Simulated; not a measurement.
**GeH2 (model cell, started as rutile): a soft mode frozen in**

Wanted: the energy along a soft mode of GeH2 (model cell, started as rutile) and the structure at the end.

Program: an electronic-structure code. Level of theory: DFT PBEsol, scalar-relativistic, plane waves, PAW. Results are calculated unless marked as measured.

The structure was built from a prototype and need not be the compound's stable phase.

## (1) Set-up

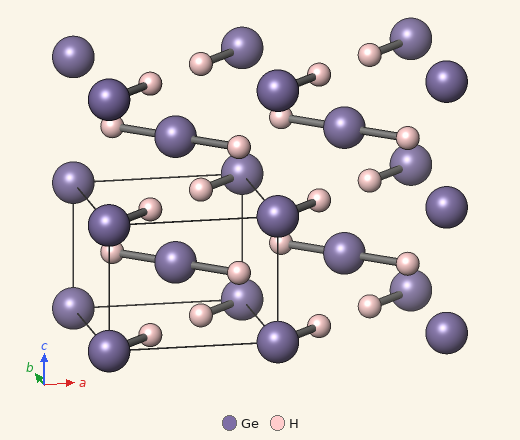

Start, viewed slightly off an axis; germanium purple, hydrogen pink. 2×1×2 cells are drawn. Bonds to atoms that aren't drawn are left out. Some periodic images of atoms are drawn too.

## (2) Response at finite wavevector

The cell comes from relaxations at this level that are not shown. Stability and thermal properties need the whole zone. Linear response on a 2×2×2 q mesh gives force constants as far as a supercell of that size would.

input.yaml reads:

```yaml
crystal:
  lattice:
    - [4.3161536403, 0.0, 0.0]
    - [0.0, 4.3161536403, 0.0]
    - [0.0, 0.0, 3.2501309717]
  atoms:
    - { symbol: Ge, position: [0.0, 0.0, 0.0] }
    - { symbol: Ge, position: [0.5, 0.5, 0.5] }
    - { symbol: H, position: [0.3096270202, 0.3096270202, 0.0] }
    - { symbol: H, position: [0.6903729798, 0.6903729798, 0.0] }
    - { symbol: H, position: [0.8096270202, 0.1903729798, 0.5] }
    - { symbol: H, position: [0.1903729798, 0.8096270202, 0.5] }
kpoints:
  mp_grid: { grid: [8, 8, 10] }
hamiltonian:
  xc: pbesol
scf:
  occupations: { method: methfessel_paxton, width: 0.15 }
output:
  eigenvalues: true
phonons:
  method: dfpt
  qmesh: [2, 2, 2]
  temperatures: { t_max: 1000, t_step: 50 }
  qpath:
    path:
      - [[0.0, 0.0, 0.0], [0.0, 0.5, 0.0], [0.5, 0.5, 0.0], [0.0, 0.0, 0.0], [0.0, 0.0, 0.5], [0.0, 0.5, 0.5], [0.5, 0.5, 0.5], [0.0, 0.0, 0.5]]
      - [[0.0, 0.5, 0.0], [0.0, 0.5, 0.5]]
      - [[0.5, 0.5, 0.0], [0.5, 0.5, 0.5]]
    npoints: 10
```

The run is started by

```sh
dft run input.yaml --threads 8 --pin off --max-ram 14336MiB --backend cpu --events-out ev --progress --plain --runs-dir out
```

Numbers of over 12 decimals in the logs are rounded to 6 here.

The program printed:

```text
Warning: phonons: the dynamical matrix that this run interpolates holds no multipole term above the dipole-dipole one, and a site of this crystal is no centre of inversion, so its interpolated transverse optical and acoustic branches and sound speeds can stay off near Gamma, and the density of states and the thermodynamics with them. What a run solves at a wave vector of phonons.qpoints, Gamma apart, where the deck admits one, is free of this, and under fd what a larger phonons.supercell samples
Engine: dft, aarch64-unknown-linux-gnu
Pseudopotentials: kind: paw
Pseudopotential: Ge, paw, valence charge 14, recommended cutoff 420 eV (normal), Ge.paw
Pseudopotential: H, paw, valence charge 1, recommended cutoff 420 eV (normal), H.paw
Functional definition: PBEsol
  exchange = pbesol_x
  correlation = pbesol_c
Crystal: 6 atoms, lattice volume = 60.547 Å³
Basis set: ecut = 420 eV, 1171 PW (Γ), exchange–correlation on 60×60×48 points (8 copies of the dense FFT grid, shifted against one another)
Bands: 22, of which v1, the nominal top of the filled ones, is band 16 counted from 1 (15 counted from 0)
Symmetry: 16 space group operations
k-points: 90 of 640
Non-local potential: Ge, projectors of the file, l = 0: 2, l = 1: 2, l = 2: 3, l = 3: 1
Non-local potential: H, projectors of the file, l = 0: 2, l = 1: 1
PAW form: soft (Blöchl's): semilocal exchange-correlation on the pseudo side does not see the compensation charge
PAW frozen core: Ge, regenerated for the run's functional, and the local potential with it (the file was generated under x = pbe(κ = 0.804, μ = 0.219515), c = pbe(β = 0.066725))
PAW one-centre angular grid: Ge, 590 points (default); XC on 64 Gauss nodes
PAW one-centre angular grid: H, 110 points (default); XC on 64 Gauss nodes
Initial density: superposition of atomic densities (neutral atoms: chi_scale 0, normalization atom), corrected by the library's trained network
Initial wavefunctions: pseudopotential atomic-orbital guess
Functional: x = pbesol(κ = 0.804, μ = 0.123457), c = pbesol(β = 0.046)
SCF iter   1: F=—  HF=-8566.751557 eV  |F-HF|=—  |Δ(HF+E_count)|=         —  Δρ=7.97e-3  dr2=2.96e-2  ethr=1.77e-3  ⟨swp⟩=5.1  Hψ=8043  notcnv=0
preconditioner: auto → Kerker (q_TF=auto, 2.453 Å⁻¹)  [metal: Δε(μ)=0.047 eV  Ē_g=21.867 eV  σ=0.150 eV  W_gap=0.26  n_scr=18 (ndim 8)  ℏωp=27.0 eV  f_vac=0.000  D(μ)=1.41/eV (n_scr^D=6)]
SCF iter   2: F=—  HF=-8566.743470 eV  |F-HF|=—  |Δ(HF+E_count)|=   8.09e-3  S|Δr|=    0.00e0  Δρ=4.20e-3  dr2=8.70e-3  ethr=9.24e-5  ⟨swp⟩=1.0  Hψ=2700  notcnv=0
SCF iter   3: F=—  HF=-8566.740679 eV  |F-HF|=—  |Δ(HF+E_count)|=   2.79e-3  S|Δr|=    0.00e0  Δρ=6.81e-4  dr2=1.49e-4  ethr=2.72e-5  ⟨swp⟩=3.0  Hψ=3361  notcnv=0
SCF iter   4: F=—  HF=-8566.740524 eV  |F-HF|=—  |Δ(HF+E_count)|=   1.55e-4  S|Δr|=    0.00e0  Δρ=3.88e-4  dr2=5.42e-5  ethr=4.67e-7  ⟨swp⟩=2.2  Hψ=3143  notcnv=0
SCF iter   5: F=—  HF=-8566.740564 eV  |F-HF|=—  |Δ(HF+E_count)|=   3.99e-5  S|Δr|=    0.00e0  Δρ=1.68e-4  dr2=1.13e-5  ethr=1.70e-7  ⟨swp⟩=2.0  Hψ=3320  notcnv=0
SCF iter   6: F=—  HF=-8566.740555 eV  |F-HF|=—  |Δ(HF+E_count)|=   9.28e-6  S|Δr|=    0.00e0  Δρ=5.09e-5  dr2=1.46e-6  ethr=3.53e-8  ⟨swp⟩=2.0  Hψ=3251  notcnv=0
SCF iter   7: F=—  HF=-8566.740554 eV  |F-HF|=—  |Δ(HF+E_count)|=   6.74e-7  S|Δr|=    0.00e0  Δρ=5.37e-6  dr2=3.10e-8  ethr=4.58e-9  ⟨swp⟩=2.0  Hψ=3320  notcnv=0
SCF iter   8: F=—  HF=-8566.740554 eV  |F-HF|=—  |Δ(HF+E_count)|=   3.86e-9  S|Δr|=    0.00e0  Δρ=2.04e-6  dr2=1.56e-9  ethr=9.69e-11  ⟨swp⟩=2.0  Hψ=3321  notcnv=0
SCF iter   9: F=—  HF=-8566.740554 eV  |F-HF|=—  |Δ(HF+E_count)|=  6.20e-10  S|Δr|=    0.00e0  Δρ=2.65e-7  dr2=3.22e-11  ethr=4.88e-12  ⟨swp⟩=2.0  Hψ=2918  notcnv=0
SCF iter  10: F=-8566.740554 eV  HF=-8566.740554 eV  |F-HF|=1.82e-12  |Δ(HF+E_count)|=  1.27e-11  S|Δr|=    0.00e0  Δρ=2.48e-8  dr2=3.82e-13  ethr=1.00e-12  ⟨swp⟩=7.4  Hψ=8478  notcnv=0
SCF 1 converged in 10 iterations: F = -8566.740554 eV  dr2 = 3.82e-13
  greatest PAW one-centre occupation: 0.998 electrons in one spin orbital (limit 2), on the Ge atom at site 0 (counted from 0), in its partial waves of l = 2
Initial density: read from a saved state, or passed on in memory by an earlier SCF of this step, an earlier step, the calling program or the single point that the run made first
iter 1 solved again at ethr=1.21e-7 eV; its pass at ethr=3.10e-3 eV (dr2=3.86e-5 eV) is discarded
SCF iter   1: F=—  HF=-8566.740554 eV  |F-HF|=—  |Δ(HF+E_count)|=         —  Δρ=3.32e-7  dr2=5.64e-11  ethr=1.21e-7  ⟨swp⟩=2.9  Hψ=12697  notcnv=0
eigensolver tolerance schedule: the retry pair's looser diagonalisation over-reported the residual by 683943.40 of it (diagonalisation noise at an unbounded share of the residual, at the tolerance the schedule requests for it); recorded, not acted on — ethr = c·dr2/N_el stays at c = 1.0e-1
preconditioner: auto → Kerker (q_TF=auto, 2.453 Å⁻¹)  [metal: Δε(μ)=0.062 eV  Ē_g=21.840 eV  σ=0.150 eV  W_gap=0.34  n_scr=18 (ndim 8)  ℏωp=27.0 eV  f_vac=0.000  D(μ)=1.35/eV (n_scr^D=6)]
SCF iter   2: F=—  HF=-8566.740554 eV  |F-HF|=—  |Δ(HF+E_count)|=   1.20e-7  S|Δr|=    0.00e0  Δρ=2.88e-7  dr2=3.19e-11  ethr=1.00e-12  ⟨swp⟩=3.1  Hψ=4679  notcnv=0
SCF iter   3: F=—  HF=-8566.740554 eV  |F-HF|=—  |Δ(HF+E_count)|=  4.91e-11  S|Δr|=    0.00e0  Δρ=1.48e-7  dr2=9.69e-12  ethr=1.00e-12  ⟨swp⟩=1.9  Hψ=4951  notcnv=0
SCF iter   4: F=-8566.740554 eV  HF=-8566.740554 eV  |F-HF|=5.46e-12  |Δ(HF+E_count)|=  1.09e-11  S|Δr|=    0.00e0  Δρ=7.08e-8  dr2=2.67e-12  ethr=1.00e-12  ⟨swp⟩=2.0  Hψ=3777  notcnv=0
SCF 2 converged in 4 iterations: F = -8566.740554 eV  dr2 = 2.67e-12
  greatest PAW one-centre occupation: 0.998 electrons in one spin orbital (limit 2), on the Ge atom at site 1 (counted from 0), in its partial waves of l = 2
phonons: the bands overlap, so this run is a metal and interpolates without the dipole-dipole term. If the crystal is really an insulator or semiconductor, its LO-TO splitting is missing
NSCF: frozen V_eff on 90 k-points
NSCF: frozen V_eff on 204 k-points
DFPT response loops at q = (0, 0, 0) (fractional): preconditioner auto → Kerker (q_TF=auto, 2.453 Å⁻¹) (partly filled bands, converged f_vac=0.000); β = 1.00, the filter's whole step (`scf.mixing.beta` (0.50) is not read by the response loops under this deck's `scf.mixing.preconditioner`; to damp them name `kerker` or `kerker_dos`, under which they read `scf.mixing.beta`, and type it under 1.00, their step now; both keys bind the ground state too); Broyden in place of MSR1
NSCF: frozen V_eff on 408 k-points
DFPT response loops at q = (0, 0, -0.5) (fractional): mixed as the last ones told, above
NSCF: frozen V_eff on 408 k-points
DFPT response loops at q = (0, -0.5, 0) (fractional): mixed as the last ones told, above
NSCF: frozen V_eff on 408 k-points
DFPT response loops at q = (0, -0.5, -0.5) (fractional): mixed as the last ones told, above
NSCF: frozen V_eff on 408 k-points
DFPT response loops at q = (-0.5, -0.5, 0) (fractional): mixed as the last ones told, above
NSCF: frozen V_eff on 408 k-points
DFPT response loops at q = (-0.5, -0.5, -0.5) (fractional): mixed as the last ones told, above
SCF converged after 10 iterations
Stability not checked: this state was not tested for a lower state beside it, because cold or Methfessel-Paxton smearing, or corrected tetrahedra, fill the levels in a way that the test cannot read (fill_not_monotonic; see scf.lower_state_search)
Free energy (F): -8566.740554 eV
Harris-Foulkes:  -8566.740554 eV  (|F-HF|=1.82e-12)
Internal energy: -8566.739779 eV  (E = F + TS)
E sigma→0 (E₀):  -8566.740360 eV
Entropy (-TS):   -0.000775 eV (-0.129 meV/atom)
Fermi energy:    7.140968 eV
--- Per-component energies (eV) ---
  E_band       = -346.082914
  E_kinetic    = 271.396179
  E_local      = -4920.341938  (includes V_loc(G=0)·N_el)
  E_nonlocal   = 838.221638
  E_hartree    = 2125.827608
  E_xc         = -184.217509
  E_vxc        = -173.844619  (∫ρ·V_xc dr)
  E_paw        = -3951.527377  (= ΣΔE_a)
  E_vpaw       = -613.166150  (= ΣTr[D̂ρ^β])
  E_aug_tail   = -0.003212  (compensation charges beyond the density's cutoff)
  E_ewald      = -2747.931040
  E_core_change = 1.835872  (= ΣΔE_core)
  E_smearing   = -0.000775  (= −TS)
  E_closure    = 0.000000  (closes the sum)
  Σ components = -8566.740554   (vs F -8566.740554, Δ=0.00e0)
--- Band table (eV; the first three rows and the last of 90) ---
  k-point 0: bands = [... 12 lower, 1.0863, 1.0863, 5.4195, 8.5799, 9.0323, 9.8880, 9.8880, 12.3198, ... 2 higher]
  k-point 1: bands = [... 12 lower, 1.2048, 1.2048, 4.4086, 9.1704, 9.2129, 9.9352, 9.9352, 10.6166, ... 2 higher]
  k-point 2: bands = [... 12 lower, 1.5470, 1.5470, 2.6241, 8.4250, 9.5849, 9.8609, 9.8609, 10.1129, ... 2 higher]
  k-point 89: bands = [... 12 lower, 1.2300, 1.2300, 1.7669, 1.7669, 5.5296, 5.5296, 13.9744, 13.9744, ... 2 higher]
--- Phonons (Γ-DFPT): 4 representative perturbations + reference (Σ response iterations 15) ---
  ASR residual: 1.188e-5 → 0.000e0 eV/Å²; symmetrization residual: 2.792e-7 eV/Å²
  ASR residual per site (eV/Å²): 1.19e-5 1.19e-5 3.40e-6 3.40e-6 3.40e-6 3.40e-6
  Γ frequencies (cm⁻¹): -553.27 -395.54 0.00 0.00 0.00 95.89 175.40 175.40 296.63 355.77 355.77 558.85 558.85 607.97 607.97 722.24 881.82 1121.42
--- Phonons (arbitrary-q DFPT): 6 irreducible q on the 2×2×2 mesh ---
  q = [0.0000, 0.0000, 0.0000] (star 1, of the zone-centre solve; hermiticity 1.15e-7, symmetrization 3.24e-12): -553.27 -395.54 -0.00 -0.00 0.00 95.89 175.40 175.40 296.63 355.77 355.77 558.85 558.85 607.97 607.97 722.24 881.82 1121.42
  q = [0.0000, 0.0000, -0.5000] (star 1, 4 solved perturbations in 660 linear systems a pass and spin channel, the states on 204 of 640 k-point pairs; hermiticity 5.77e-8, symmetrization 1.09e-12): -828.53 -828.53 80.52 80.52 108.16 108.16 173.81 173.81 308.02 308.02 365.11 365.11 527.94 527.94 673.22 673.22 979.75 979.75
  q = [0.0000, -0.5000, 0.0000] (star 2, 6 solved perturbations on 204 of 640 k-point pairs; hermiticity 1.29e-7, symmetrization 5.29e-13): -329.54 -329.54 41.99 41.99 99.83 99.83 106.50 106.50 394.93 394.93 531.85 531.85 616.22 616.22 672.61 672.61 944.91 944.91
  q = [0.0000, -0.5000, -0.5000] (star 2, 6 solved perturbations on 204 of 640 k-point pairs; hermiticity 3.90e-8, symmetrization 7.09e-14): -675.59 -675.59 10.90 10.90 93.24 93.24 179.52 179.52 374.44 374.44 483.49 483.49 555.00 555.00 729.10 729.10 1009.57 1009.57
  q = [-0.5000, -0.5000, 0.0000] (star 1, 4 solved perturbations in 660 linear systems a pass and spin channel, the states on 204 of 640 k-point pairs; hermiticity 4.12e-8, symmetrization 1.21e-12): -450.78 -450.78 -136.08 -136.08 53.97 53.97 62.18 62.18 190.35 190.35 490.07 490.07 553.72 553.72 574.70 574.70 980.04 980.04
  q = [-0.5000, -0.5000, -0.5000] (star 1, 4 solved perturbations in 660 linear systems a pass and spin channel, the states on 204 of 640 k-point pairs; hermiticity 3.36e-8, symmetrization 8.91e-13): -785.88 -785.88 68.41 68.41 114.43 114.43 175.21 175.21 351.14 351.14 493.57 493.57 574.14 574.14 607.81 607.81 965.70 965.70
  sum rule: each row above includes the acoustic sum rule's correction from the zone centre's row sums; it moved no ω² by more than (0.98 cm⁻¹)²
  mesh force constants: q→R imaginary residual 2.86e-17; ASR residual 1.188e-5 → 0.000e0 eV/Å²; symmetrization residual 2.220e-15 eV/Å²
  interpolated dispersion: 93 rows × 18 modes
  density of states and harmonic sums: on the 14×14×20 q-mesh, interpolated from the force constants of a 2×2×2 supercell (no non-analytic term)
  largest difference from the sums on the solved wave vectors: F 5.10e-2 eV, S 5.99e-5 and C_V 3.73e-5 eV/K
  zero-point energy: 0.396150 eV/cell   skipped modes (ω ≤ 0): 998, of them read as no rigid motion or as one in doubt: 995 (2.485e0 modes/cell left out, lowest -828.53 cm⁻¹)   left out of the sums: 1.38e-1 of the cell's modes: C_V's classical limit lies that fraction below 3 k_B per atom; for a crystal, a wire or a layer, F and S can be off by more, and a phonons.interpolated_qmesh denser along its periods is the remedy for the sampling
```

Elapsed: 88 s, on 8 threads of Arm Neoverse V2, shared host; peak memory 1 GiB; 11 min of CPU time.

Numbers from this step:

```yaml
volume_per_atom: 10.09 Å³
gap_on_the_k_mesh: 0 eV
sum_rule_residual_before_enforcement: 1.19e-5 eV/Å²
lowest_frequency_on_the_path: -828.5 cm⁻¹
point_group: 4/mmm
highest_frequency_on_the_path_or_at_a_solved_wavevector: 1121 cm⁻¹
highest_optical_mode_at_the_zone_centre_no_lo_to_term: 1121 cm⁻¹
lowest_optical_zone_centre_mode: -553.3 cm⁻¹
lowest_mode_on_the_q_mesh_acoustic_modes_at_gamma_apart: -828.5 cm⁻¹
```

Frequencies (cm⁻¹) solved at each irreducible wavevector; negative means imaginary. Frequencies by wavevector, by row:

```
q in reciprocal lattice units  star  mode 1  mode 2  mode 3  mode 4  mode 16  mode 17  mode 18
                        0 0 0     1  -553.3  -395.5       0       0    722.2    881.8     1121
                     0 0 -0.5     1  -828.5  -828.5    80.5    80.5    673.2    979.8    979.8
                     0 -0.5 0     2  -329.5  -329.5      42      42    672.6    944.9    944.9
                  0 -0.5 -0.5     2  -675.6  -675.6    10.9    10.9    729.1     1010     1010
                  -0.5 -0.5 0     1  -450.8  -450.8  -136.1  -136.1    574.7      980      980
               -0.5 -0.5 -0.5     1  -785.9  -785.9    68.4    68.4    607.8    965.7    965.7
```

Interpolated from a 2×2×2 q mesh, rough between the solved points. The phonon branches at the labelled points (cm⁻¹):

```
    point  branch 1  branch 2  branch 3  branch 4  branch 15  branch 16  branch 17  branch 18
        Γ      -553      -396         0         0        608        722        882       1121
        X      -330      -330        42        42        673        673        945        945
        M      -451      -451      -136      -136        575        575        980        980
        Γ      -553      -396         0         0        608        722        882       1121
        Z      -828      -828        80        80        673        673        980        980
        R      -676      -676        11        11        729        729       1010       1010
        A      -786      -786        68        68        608        608        966        966
        Z      -828      -828        80        80        673        673        980        980
jump to X      -330      -330        42        42        673        673        945        945
        R      -676      -676        11        11        729        729       1010       1010
jump to M      -451      -451      -136      -136        575        575        980        980
        A      -786      -786        68        68        608        608        966        966
```

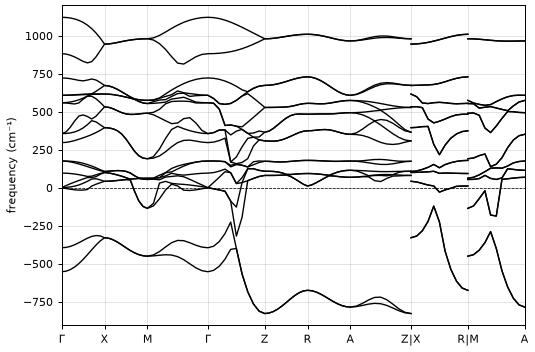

Phonon branches along the path.

Symmetry leaves 6 wavevectors to solve. The lowest mode among them, the acoustic zeros apart, lies at q = (0, 0, -0.5) and is imaginary, 828.5i cm⁻¹, so the energy falls along it.

## (3) The mode frozen in, largest atomic shift 0 Å

The mode followed lies at q = (-0.5, -0.5, -0.5) with frequency 785.9i cm⁻¹ and is 2-fold degenerate, one of the unstable modes though not the softest. At small amplitude the distorted cell has space group no. 74 by a symmetry search on the positions. The undistorted cell that holds it gives the zero of energy on the same k mesh.

System of this step: GeH2 (model cell, started as rutile). Symmetry: P4_2/mnm, No. 136, tetragonal system. The conventional cell has a = 4.316 Å, b = 4.316 Å, c = 3.250 Å, α = 90.00°, β = 90.00°, γ = 90.00°. Ge has 2 H at 1.89 Å nearest. Nearest to H lie 1 Ge at 1.89 Å. Farther neighbours are not listed.

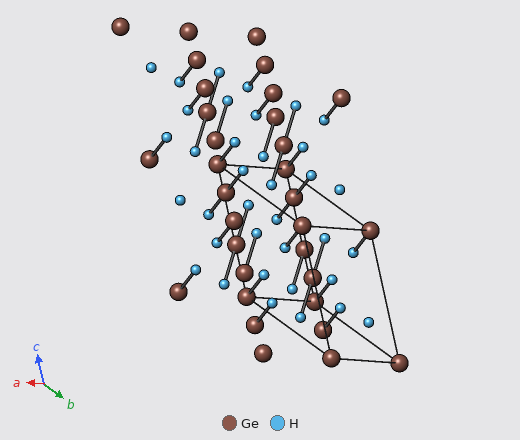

The cell of this step (germanium brown, hydrogen blue). Bonds to atoms that aren't drawn are left out. 2×1×2 cells are drawn. Some periodic images of atoms are drawn too.

input.yaml reads:

```yaml
crystal:
  lattice:
    - [4.3161536403, 0.0, 3.2501309717]
    - [4.3161536403, 0.0, -3.2501309717]
    - [0.0, 4.3161536403, 3.2501309717]
  atoms:
    - { symbol: Ge, position: [0.0, 0.0, 0.0] }
    - { symbol: Ge, position: [0.5, 0.5, 0.0] }
    - { symbol: Ge, position: [0.25, 0.25, 0.5] }
    - { symbol: Ge, position: [0.75, 0.75, 0.5] }
    - { symbol: H, position: [0.0, 0.3096270202, 0.3096270202] }
    - { symbol: H, position: [0.5, 0.8096270202, 0.3096270202] }
    - { symbol: H, position: [0.0, 0.6903729798, 0.6903729798] }
    - { symbol: H, position: [0.5, 0.1903729798, 0.6903729798] }
    - { symbol: H, position: [0.5596270202, 0.25, 0.1903729798] }
    - { symbol: H, position: [0.0596270202, 0.75, 0.1903729798] }
    - { symbol: H, position: [0.9403729798, 0.25, 0.8096270202] }
    - { symbol: H, position: [0.4403729798, 0.75, 0.8096270202] }
kpoints:
  mp_grid: { grid: [8, 8, 8] }
hamiltonian:
  xc: pbesol
scf:
  occupations: { method: methfessel_paxton, width: 0.15 }
output:
  forces: true
  stress: true
  eigenvalues: true
```

The program printed:

```text
[...]
Crystal: 12 atoms, lattice volume = 121.095 Å³
Basis set: ecut = 420 eV, 2323 PW (Γ), exchange–correlation on 80×80×80 points (8 copies of the dense FFT grid, shifted against one another)
Bands: 44, of which v1, the nominal top of the filled ones, is band 32 counted from 1 (31 counted from 0)
Symmetry: 32 space group operations
[...]
k-points: 59 of 512
[...]
k-point 0: bands = [... 28 lower, 1.7693, 1.7693, 5.4231, 5.5293, 5.5293, 8.5848, 9.0314, 9.8899, ... 8 higher]
  k-point 1: bands = [... 28 lower, 2.5985, 2.5985, 5.2055, 5.7573, 5.7573, 8.6880, 9.1602, 9.3492, ... 8 higher]
  k-point 2: bands = [... 28 lower, 3.8301, 3.8301, 4.6870, 6.3698, 6.3698, 7.8389, 8.9924, 9.8035, ... 8 higher]
  k-point 58: bands = [... 28 lower, 3.0895, 3.0895, 7.5194, 7.5194, 9.3845, 9.3845, 10.4798, 10.4798, ... 8 higher]
[key lines of the parts left out:]
SCF converged after 8 iterations
Free energy (F): -17133.496324 eV
Fermi energy:    7.162601 eV
P = ⅓ Tr σ = 0.1117 GPa (1.117 kbar)
```

Wall time 2.2 s (8 threads); peak memory 0.69 GiB; 16 s of CPU time.

This step gave:

```yaml
pressure: 0.1117 GPa
energy_from_the_undistorted_cell: 0 meV/atom
```

The run ends at a pressure of 0.11 GPa, with forces up to 0.015 eV/Å.

(Part 1 of 2 ends here.)

[Logs are printed without paths, hosts, clocks, repeated set-up lines and the standing remarks that a program may print on its own settings, such as how far it seeks lower states.]

[Hosts, paths, dates, database ids (printed as entryN), source tags and the programs' standing remarks are cut or masked in the printed files.]
